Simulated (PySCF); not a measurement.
# C4H7F: NMR shifts at several levels of theory

Aim: compute the NMR shifts of C4H7F (`CC/C=C\F`) at several levels, and see how far they spread and what each costs.

Programs: PySCF 2.14.0, with density-fitted response routines of our own. Each step states its level of theory. These are calculated values for one molecule in the gas phase, unless marked as measured. Atoms are numbered from 0 throughout.

**1. The starting structure**

12 atoms, charge 0, multiplicity 1; geometry from: GFN2-xTB. The atoms were then displaced at random by about 0.01 Å, so the start is not that level's minimum.

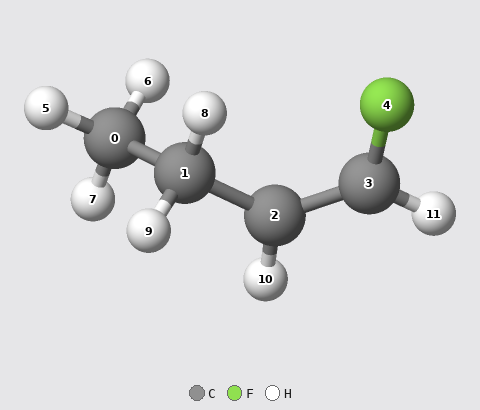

As it starts; carbon grey, fluorine green, hydrogen white, atoms numbered.

**2. Relaxing the molecule at PBE0-D3(BJ)/def2-SVP**

The job: settings as JSON, then the geometry in Å.

```
{"job": {"xc": "PBE0", "basis": "def2-SVP", "d3": "d3bj", "grid": 1, "shake": 0.01, "kind": "geom"}, "charge": 0, "multiplicity": 1}
C     -1.546460    -0.454850     0.022150
C     -0.448550     0.598030    -0.067720
C      0.813270     0.047240     0.473950
C      1.990210    -0.081770    -0.199340
F      2.070610     0.288140    -1.494130
H     -2.495850    -0.004940    -0.371810
H     -1.306050    -1.312680    -0.567210
H     -1.714900    -0.730480     1.043960
H     -0.297590     0.913770    -1.082640
H     -0.727130     1.482530     0.525790
H      0.812390    -0.285330     1.518580
H      2.889740    -0.487930     0.189410
```

Started as:

```sh
> OMP_NUM_THREADS=1 python probes_run.py task.json out
```

One launch serves the whole session: the jobs run in the order shown.

The program printed:

```text
step   0  E = -255.97788573  max force = 0.058877
step   1  E = -255.98268494  max force = 0.013071
step   2  E = -255.98207100  max force = 0.013431
step   3  E = -255.98303458  max force = 0.001911
step   4  E = -255.98295539  max force = 0.002028
step   5  E = -255.98310225  max force = 0.000837
step   6  E = -255.98312525  max force = 0.000183
step   7  E = -255.98313525  max force = 0.000261
optimisation converged
```

Wall time 23 s (1 thread of Arm Neoverse V2, shared host); peak memory 0.43 GiB.

The steps of the relaxation: (the energy doesn't fall at every step)

```
step  energy from step 0 (eV)  largest force component (eV/Å)
   0                   0.0000                          3.0276
   1                  -0.1306                          0.6721
   2                  -0.1139                          0.6907
   3                  -0.1401                          0.0983
   4                  -0.1380                          0.1043
   5                  -0.1419                          0.0430
   6                  -0.1426                          0.0094
   7                  -0.1428                          0.0134
```

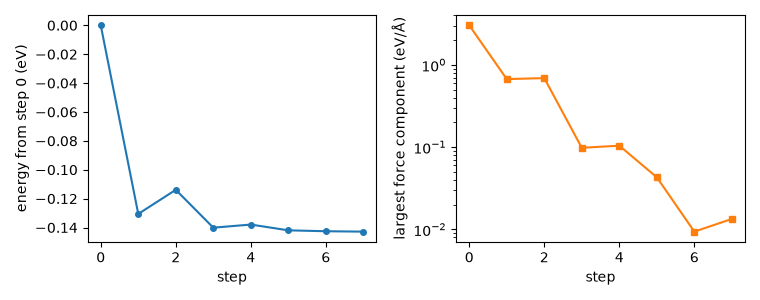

Energy and force, step by step.

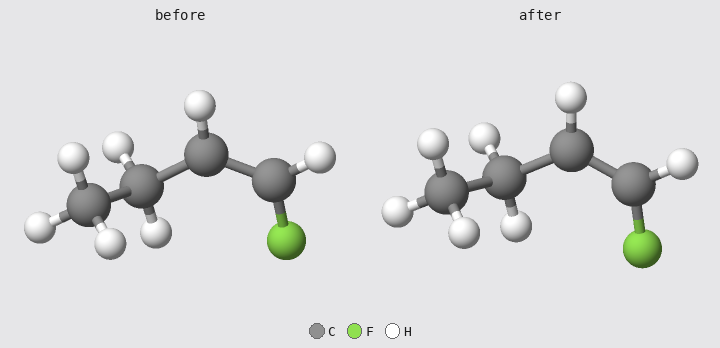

Before and after, at one scale.

Distances of close pairs at the start and the end, largest changes first:

```
  bond  before (Å)  after (Å)  change (Å)
C3–H11       1.061      1.094      +0.033
 C0–H6       1.068      1.101      +0.032
 C2–C3       1.362      1.330      -0.032
 C0–H7       1.072      1.102      +0.030
 C1–H8       1.074      1.101      +0.027
 C0–H5       1.122      1.101      -0.021
 C1–C2       1.480      1.496      +0.016
 C3–F4       1.349      1.335      -0.014
```

The next job starts from the end point, and lists it.

```
                         at the end point                 value
  point group (found at 0.08 Å tolerance)                    C1
rotational constants (GHz, main isotopes)  11.529, 2.744, 2.490
                        dipole moment (D)                  1.24
```

**3. Shielding tensors: HF/pcSseg-2**

The job: settings as JSON, then the geometry in Å.

```
{"job": {"kind": "nmr", "xc": "HF", "basis": "pcSseg-2", "pop": false}, "charge": 0, "multiplicity": 1}
C     -1.581173    -0.334355     0.128377
C     -0.409202     0.630915    -0.028551
C      0.890044     0.052814     0.434592
C      1.924734    -0.240524    -0.347674
F      1.917332    -0.022542    -1.664859
H     -2.522917     0.128180    -0.204415
H     -1.422002    -1.247015    -0.465785
H     -1.712003    -0.640941     1.178355
H     -0.312856     0.939748    -1.080453
H     -0.617241     1.548954     0.548787
H      1.011716    -0.175346     1.498400
H      2.867988    -0.672951    -0.002157
```

With the program's defaults for keys left out, this is: GIAO HF/pcSseg-2 NMR shielding, non-relativistic, gas phase.

The program printed:

```text
final grid: 94040 points
cycle   1  E = -254.9740772400  dE =  7.965e-01  |g| = 5.412e-01  |ddm| = 2.223e+00
cycle   2  E = -255.0371283503  dE = -6.305e-02  |g| = 2.734e-01  |ddm| = 4.224e-01
cycle   3  E = -255.0494187106  dE = -1.229e-02  |g| = 6.798e-02  |ddm| = 1.608e-01
cycle   4  E = -255.0506783035  dE = -1.260e-03  |g| = 1.347e-02  |ddm| = 6.556e-02
cycle   5  E = -255.0507409676  dE = -6.266e-05  |g| = 4.007e-03  |ddm| = 1.496e-02
cycle   6  E = -255.0507490623  dE = -8.095e-06  |g| = 1.296e-03  |ddm| = 5.974e-03
cycle   7  E = -255.0507503156  dE = -1.253e-06  |g| = 6.059e-04  |ddm| = 2.297e-03
cycle   8  E = -255.0507504972  dE = -1.817e-07  |g| = 1.632e-04  |ddm| = 1.050e-03
cycle   9  E = -255.0507505165  dE = -1.922e-08  |g| = 6.491e-05  |ddm| = 3.022e-04
cycle  10  E = -255.0507505188  dE = -2.365e-09  |g| = 1.844e-05  |ddm| = 1.283e-04
cycle  11  E = -255.0507505191  dE = -2.446e-10  |g| = 5.585e-06  |ddm| = 4.130e-05
converged SCF energy = -255.0507505191

GIAO shielding tensors (ppm)
atom      isotropic    diamagn.    paramagn.     s11        s22        s33       span
  0 C      173.961     236.769     -62.807    162.519    170.300    189.065     26.546
  1 C      173.452     236.286     -62.834    160.233    175.603    184.521     24.289
  2 C       68.875     254.596    -185.720    -55.417    103.488    158.555    213.972
  3 C       36.800     246.905    -210.106    -74.076     89.640     94.835    168.911
  4 F      359.823     469.677    -109.854    287.583    335.334    456.553    168.970
  5 H       30.488      28.464       2.024     26.181     27.706     37.577     11.396
  6 H       30.783      29.625       1.158     26.649     29.102     36.599      9.950
  7 H       30.720      29.559       1.162     26.750     28.709     36.703      9.953
  8 H       29.019      30.265      -1.245     24.421     28.633     34.004      9.582
  9 H       30.181      29.476       0.705     25.284     28.353     36.905     11.621
 10 H       26.787      31.954      -5.167     24.748     26.347     29.265      4.518
 11 H       25.198      29.110      -3.912     22.086     25.174     28.335      6.249
```

Run time: 12 s. Hardware: 1 thread of Arm Neoverse V2, shared host; peak memory 0.96 GiB.

Shifts follow as δ = σ(reference) − σ, with reference shieldings (ppm) from runs at the same level and on the same kind of geometry: ¹H TMS 31.68, ¹³C TMS 191.5, ¹⁹F CFCl3 245.3. The references are single molecules in the gas phase, so shifts against H2O, NH3, PH3, H3PO4 or CFCl3 are not on the usual liquid scales and can be off by tens of ppm. Atoms listed in one row are averaged.

```
     atoms                     environment  σ (ppm)  δ (ppm)
        C3                       alkene CH     36.8    154.7
        C2                       alkene CH     68.9    122.6
        C1                 allylic sp3 CH2    173.5     18.0
        C0                   methyl carbon    174.0     17.5
       H11        hydrogen on an alkene CH    25.20     6.48
       H10        hydrogen on an alkene CH    26.79     4.90
    H8, H9  hydrogen on an allylic sp3 CH2    29.60     2.08
H5, H6, H7     hydrogen on a methyl carbon    30.66     1.02
        F4                vinylic fluorine    359.8   -114.5
```

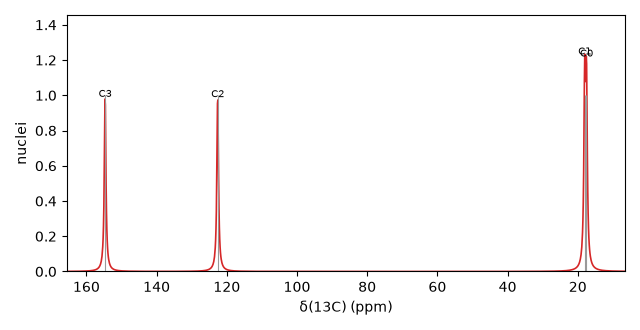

¹³C lines at the computed shifts, without couplings. Lines are broadened to a width of 0.55 ppm (Lorentzian).

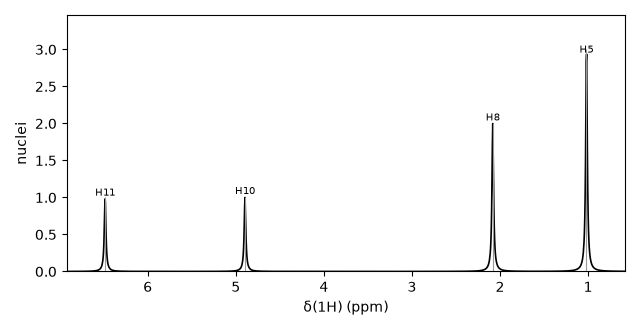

¹H lines at the computed shifts, without couplings. Lines are broadened to a width of 0.02 ppm (Lorentzian).

**4. Nuclear shieldings: LDA/pcSseg-2**

Settings changed since step 3:

```diff
@@ -1,2 +1,2 @@
-{"job": {"kind": "nmr", "xc": "HF", "basis": "pcSseg-2", "pop": false}, "charge": 0, "multiplicity": 1}
+{"job": {"kind": "nmr", "xc": "LDA", "basis": "pcSseg-2", "pop": false}, "charge": 0, "multiplicity": 1}
 C     -1.581173    -0.334355     0.128377
```

With the program's defaults for keys left out, this is: GIAO LDA/pcSseg-2 NMR shielding, non-relativistic, gas phase.

The program printed:

```text
coarse grid: 9776 points
cycle   1  E = -254.3570569351  dE =  3.125e-01  |g| = 6.479e-01  |ddm| = 2.461e+00
cycle   2  E = -254.1503705633  dE =  2.067e-01  |g| = 1.118e+00  |ddm| = 1.366e+00
cycle   3  E = -254.4410473912  dE = -2.907e-01  |g| = 2.216e-01  |ddm| = 9.638e-01
cycle   4  E = -254.4530092442  dE = -1.196e-02  |g| = 8.302e-02  |ddm| = 2.169e-01
cycle   5  E = -254.4543789766  dE = -1.370e-03  |g| = 2.807e-02  |ddm| = 7.127e-02
cycle   6  E = -254.4545188000  dE = -1.398e-04  |g| = 9.269e-03  |ddm| = 2.123e-02
cycle   7  E = -254.4545346037  dE = -1.580e-05  |g| = 1.869e-03  |ddm| = 5.827e-03
cycle   8  E = -254.4545353282  dE = -7.245e-07  |g| = 4.821e-04  |ddm| = 1.921e-03
final grid: 94040 points
cycle   9  E = -254.4510238628  dE = -1.064e-04  |g| = 3.972e-03  |ddm| = 5.832e-02
cycle  10  E = -254.4510180166  dE =  5.846e-06  |g| = 6.334e-03  |ddm| = 6.657e-03
cycle  11  E = -254.4510271354  dE = -9.119e-06  |g| = 1.381e-03  |ddm| = 4.275e-03
cycle  12  E = -254.4510275049  dE = -3.695e-07  |g| = 4.061e-04  |ddm| = 1.333e-03
cycle  13  E = -254.4510275377  dE = -3.279e-08  |g| = 1.720e-04  |ddm| = 3.374e-04
cycle  14  E = -254.4510275443  dE = -6.526e-09  |g| = 3.257e-05  |ddm| = 1.296e-04
cycle  15  E = -254.4510275445  dE = -2.036e-10  |g| = 1.211e-05  |ddm| = 3.071e-05
converged SCF energy = -254.4510275445

GIAO shielding tensors (ppm)
atom      isotropic    diamagn.    paramagn.     s11        s22        s33       span
  0 C      164.667     240.958     -76.291    151.483    158.843    183.674     32.191
  1 C      159.725     240.261     -80.536    140.231    162.545    176.399     36.168
  2 C       53.211     256.891    -203.680    -63.989     84.187    139.435    203.424
  3 C       15.598     247.106    -231.508    -76.878     57.573     66.099    142.978
  4 F      282.415     470.704    -188.289    179.171    237.969    430.105    250.933
  5 H       29.586      28.621       0.965     25.396     27.047     36.313     10.917
  6 H       30.004      28.877       1.128     26.044     28.405     35.564      9.521
  7 H       29.904      29.113       0.792     26.191     27.995     35.527      9.336
  8 H       27.899      30.010      -2.111     23.587     27.721     32.389      8.802
  9 H       28.989      29.325      -0.336     24.019     27.568     35.381     11.363
 10 H       25.730      31.361      -5.631     23.720     25.069     28.401      4.681
 11 H       23.942      28.736      -4.795     21.133     24.139     26.553      5.420
```

Wall time 29 s (1 thread of Arm Neoverse V2, shared host); peak memory 0.81 GiB.

This run: δ C3 164.7, C2 127.1, C1 20.6, C0 15.6, H11 6.83, H10 5.04 ppm.

**5. Nuclear shieldings: PBE/pcSseg-2**

Settings changed since step 4:

```diff
@@ -1,2 +1,2 @@
-{"job": {"kind": "nmr", "xc": "LDA", "basis": "pcSseg-2", "pop": false}, "charge": 0, "multiplicity": 1}
+{"job": {"kind": "nmr", "xc": "PBE", "basis": "pcSseg-2", "pop": false}, "charge": 0, "multiplicity": 1}
 C     -1.581173    -0.334355     0.128377
```

Level: GIAO PBE/pcSseg-2 NMR shielding, non-relativistic, gas phase.

The program printed:

```text
coarse grid: 9776 points
cycle   1  E = -256.1558065206  dE =  3.183e-01  |g| = 6.304e-01  |ddm| = 2.223e+00
cycle   2  E = -255.9745013473  dE =  1.813e-01  |g| = 1.073e+00  |ddm| = 1.393e+00
cycle   3  E = -256.2353773447  dE = -2.609e-01  |g| = 2.017e-01  |ddm| = 9.678e-01
cycle   4  E = -256.2450013483  dE = -9.624e-03  |g| = 7.979e-02  |ddm| = 1.969e-01
cycle   5  E = -256.2463152180  dE = -1.314e-03  |g| = 2.700e-02  |ddm| = 7.093e-02
cycle   6  E = -256.2464482274  dE = -1.330e-04  |g| = 8.524e-03  |ddm| = 2.063e-02
cycle   7  E = -256.2464620349  dE = -1.381e-05  |g| = 1.587e-03  |ddm| = 5.521e-03
cycle   8  E = -256.2464625636  dE = -5.287e-07  |g| = 4.375e-04  |ddm| = 1.724e-03
final grid: 94040 points
cycle   9  E = -256.2489535855  dE = -1.323e-04  |g| = 1.160e-02  |ddm| = 6.261e-02
cycle  10  E = -256.2488953481  dE =  5.824e-05  |g| = 1.967e-02  |ddm| = 1.958e-02
cycle  11  E = -256.2489828019  dE = -8.745e-05  |g| = 4.102e-03  |ddm| = 1.309e-02
cycle  12  E = -256.2489863566  dE = -3.555e-06  |g| = 7.725e-04  |ddm| = 3.690e-03
cycle  13  E = -256.2489864728  dE = -1.162e-07  |g| = 3.560e-04  |ddm| = 6.745e-04
cycle  14  E = -256.2489865000  dE = -2.721e-08  |g| = 6.801e-05  |ddm| = 2.741e-04
cycle  15  E = -256.2489865009  dE = -8.773e-10  |g| = 2.863e-05  |ddm| = 7.249e-05
converged SCF energy = -256.2489865009

GIAO shielding tensors (ppm)
atom      isotropic    diamagn.    paramagn.     s11        s22        s33       span
  0 C      162.126     240.406     -78.280    149.409    156.285    180.685     31.275
  1 C      157.454     240.505     -83.051    139.028    160.448    172.885     33.857
  2 C       57.454     256.702    -199.248    -55.544     88.782    139.124    194.668
  3 C       19.914     247.616    -227.701    -69.923     61.157     68.509    138.433
  4 F      282.626     471.380    -188.754    181.519    245.797    420.562    239.043
  5 H       29.965      28.555       1.410     25.956     27.495     36.444     10.487
  6 H       30.379      29.610       0.769     26.608     28.844     35.684      9.076
  7 H       30.283      29.496       0.787     26.732     28.447     35.669      8.937
  8 H       28.357      30.588      -2.231     24.182     28.248     32.643      8.461
  9 H       29.407      29.468      -0.061     24.621     28.054     35.547     10.926
 10 H       26.266      31.816      -5.550     24.325     25.602     28.872      4.547
 11 H       24.377      28.847      -4.470     21.646     24.582     26.903      5.257
```

It took 35 s on 1 thread of Arm Neoverse V2, shared host; peak memory 0.8 GiB.

In short: δ C3 159.5, C2 121.9, C1 21.9, C0 17.3, H11 6.80, H10 4.91 ppm.

**6. Shielding tensors: BLYP/pcSseg-2**

Settings changed since step 5:

```diff
@@ -1,2 +1,2 @@
-{"job": {"kind": "nmr", "xc": "PBE", "basis": "pcSseg-2", "pop": false}, "charge": 0, "multiplicity": 1}
+{"job": {"kind": "nmr", "xc": "BLYP", "basis": "pcSseg-2", "pop": false}, "charge": 0, "multiplicity": 1}
 C     -1.581173    -0.334355     0.128377
```

Method: GIAO BLYP/pcSseg-2 NMR shielding, non-relativistic, gas phase.

The program printed:

```text
coarse grid: 9776 points
cycle   1  E = -256.3666260515  dE =  3.158e-01  |g| = 6.717e-01  |ddm| = 2.202e+00
cycle   2  E = -256.1573916528  dE =  2.092e-01  |g| = 1.160e+00  |ddm| = 1.540e+00
cycle   3  E = -256.4563406271  dE = -2.989e-01  |g| = 1.968e-01  |ddm| = 1.094e+00
cycle   4  E = -256.4649201546  dE = -8.580e-03  |g| = 8.889e-02  |ddm| = 1.985e-01
cycle   5  E = -256.4666080005  dE = -1.688e-03  |g| = 3.029e-02  |ddm| = 8.066e-02
cycle   6  E = -256.4667742278  dE = -1.662e-04  |g| = 1.021e-02  |ddm| = 2.390e-02
cycle   7  E = -256.4667945961  dE = -2.037e-05  |g| = 1.737e-03  |ddm| = 6.567e-03
cycle   8  E = -256.4667952202  dE = -6.241e-07  |g| = 4.967e-04  |ddm| = 1.959e-03
final grid: 94040 points
cycle   9  E = -256.4730048621  dE = -1.199e-04  |g| = 8.875e-03  |ddm| = 6.257e-02
cycle  10  E = -256.4729679548  dE =  3.691e-05  |g| = 1.576e-02  |ddm| = 1.445e-02
cycle  11  E = -256.4730204535  dE = -5.250e-05  |g| = 3.132e-03  |ddm| = 1.041e-02
cycle  12  E = -256.4730225247  dE = -2.071e-06  |g| = 6.830e-04  |ddm| = 2.927e-03
cycle  13  E = -256.4730226050  dE = -8.032e-08  |g| = 3.777e-04  |ddm| = 6.152e-04
cycle  14  E = -256.4730226359  dE = -3.087e-08  |g| = 7.074e-05  |ddm| = 2.969e-04
cycle  15  E = -256.4730226370  dE = -1.056e-09  |g| = 2.722e-05  |ddm| = 7.472e-05
cycle  16  E = -256.4730226371  dE = -1.664e-10  |g| = 4.951e-06  |ddm| = 2.260e-05
converged SCF energy = -256.4730226371

GIAO shielding tensors (ppm)
atom      isotropic    diamagn.    paramagn.     s11        s22        s33       span
  0 C      156.913     237.815     -80.902    143.742    150.984    176.012     32.270
  1 C      152.125     237.952     -85.827    133.825    155.041    167.509     33.685
  2 C       52.097     254.614    -202.517    -62.315     84.549    134.056    196.371
  3 C       15.334     245.677    -230.343    -75.217     57.046     64.172    139.389
  4 F      284.605     472.119    -187.515    186.822    250.821    416.171    229.349
  5 H       30.112      28.953       1.159     26.272     27.755     36.310     10.038
  6 H       30.531      29.535       0.996     26.945     29.082     35.565      8.620
  7 H       30.434      29.552       0.882     27.067     28.685     35.551      8.483
  8 H       28.548      30.488      -1.940     24.526     28.522     32.596      8.070
  9 H       29.589      29.642      -0.053     24.971     28.373     35.422     10.451
 10 H       26.526      31.839      -5.313     24.521     25.894     29.163      4.642
 11 H       24.572      29.180      -4.608     21.909     24.713     27.095      5.187
```

Run time: 36 s. Hardware: 1 thread of Arm Neoverse V2, shared host; peak memory 0.8 GiB.

This run: δ C3 159.7, C2 122.9, C1 22.9, C0 18.1, H11 6.80, H10 4.85 ppm.

**7. Nuclear shieldings: BP86/pcSseg-2**

Settings changed since step 6:

```diff
@@ -1,2 +1,2 @@
-{"job": {"kind": "nmr", "xc": "BLYP", "basis": "pcSseg-2", "pop": false}, "charge": 0, "multiplicity": 1}
+{"job": {"kind": "nmr", "xc": "BP86", "basis": "pcSseg-2", "pop": false}, "charge": 0, "multiplicity": 1}
 C     -1.581173    -0.334355     0.128377
```

Method: GIAO BP86/pcSseg-2 NMR shielding, non-relativistic, gas phase.

The program printed:

```text
coarse grid: 9776 points
cycle   1  E = -256.4668741881  dE =  3.188e-01  |g| = 6.312e-01  |ddm| = 2.220e+00
cycle   2  E = -256.2956209959  dE =  1.713e-01  |g| = 1.065e+00  |ddm| = 1.283e+00
cycle   3  E = -256.5453039499  dE = -2.497e-01  |g| = 1.966e-01  |ddm| = 8.957e-01
cycle   4  E = -256.5543853323  dE = -9.081e-03  |g| = 7.857e-02  |ddm| = 1.872e-01
cycle   5  E = -256.5556725284  dE = -1.287e-03  |g| = 2.722e-02  |ddm| = 6.807e-02
cycle   6  E = -256.5558081022  dE = -1.356e-04  |g| = 8.134e-03  |ddm| = 1.992e-02
cycle   7  E = -256.5558211859  dE = -1.308e-05  |g| = 1.502e-03  |ddm| = 5.295e-03
cycle   8  E = -256.5558215511  dE = -3.653e-07  |g| = 4.281e-04  |ddm| = 1.642e-03
final grid: 94040 points
cycle   9  E = -256.5575901575  dE = -1.275e-04  |g| = 5.618e-03  |ddm| = 6.229e-02
cycle  10  E = -256.5575811051  dE =  9.052e-06  |g| = 7.933e-03  |ddm| = 1.066e-02
cycle  11  E = -256.5575975968  dE = -1.649e-05  |g| = 9.656e-04  |ddm| = 6.214e-03
cycle  12  E = -256.5575976446  dE = -4.778e-08  |g| = 7.281e-04  |ddm| = 1.197e-03
cycle  13  E = -256.5575977732  dE = -1.286e-07  |g| = 1.489e-04  |ddm| = 5.646e-04
cycle  14  E = -256.5575978388  dE = -6.559e-08  |g| = 4.574e-05  |ddm| = 1.449e-04
cycle  15  E = -256.5575977787  dE =  6.009e-08  |g| = 1.201e-05  |ddm| = 3.356e-05
cycle  16  E = -256.5575977787  dE = -2.598e-11  |g| = 3.819e-06  |ddm| = 9.877e-06
converged SCF energy = -256.5575977787

GIAO shielding tensors (ppm)
atom      isotropic    diamagn.    paramagn.     s11        s22        s33       span
  0 C      161.872     240.390     -78.518    149.448    156.109    180.060     30.612
  1 C      157.244     240.077     -82.834    138.979    160.361    172.391     33.412
  2 C       57.790     256.485    -198.695    -54.880     88.868    139.382    194.261
  3 C       20.177     247.581    -227.404    -69.797     61.681     68.648    138.444
  4 F      284.790     470.473    -185.683    185.039    247.414    421.918    236.879
  5 H       30.030      28.739       1.291     26.042     27.568     36.479     10.437
  6 H       30.430      29.616       0.814     26.674     28.917     35.699      9.025
  7 H       30.335      29.571       0.765     26.797     28.516     35.694      8.897
  8 H       28.429      30.568      -2.139     24.270     28.339     32.678      8.407
  9 H       29.472      29.549      -0.078     24.715     28.138     35.561     10.846
 10 H       26.351      31.792      -5.441     24.434     25.668     28.952      4.518
 11 H       24.458      28.916      -4.459     21.724     24.679     26.969      5.245
```

Wall time 35 s (1 thread of Arm Neoverse V2, shared host); peak memory 0.83 GiB.

In short: δ C3 159.0, C2 121.4, C1 21.9, C0 17.3, H11 6.78, H10 4.88 ppm.

(Continued in part 2 of 2.)
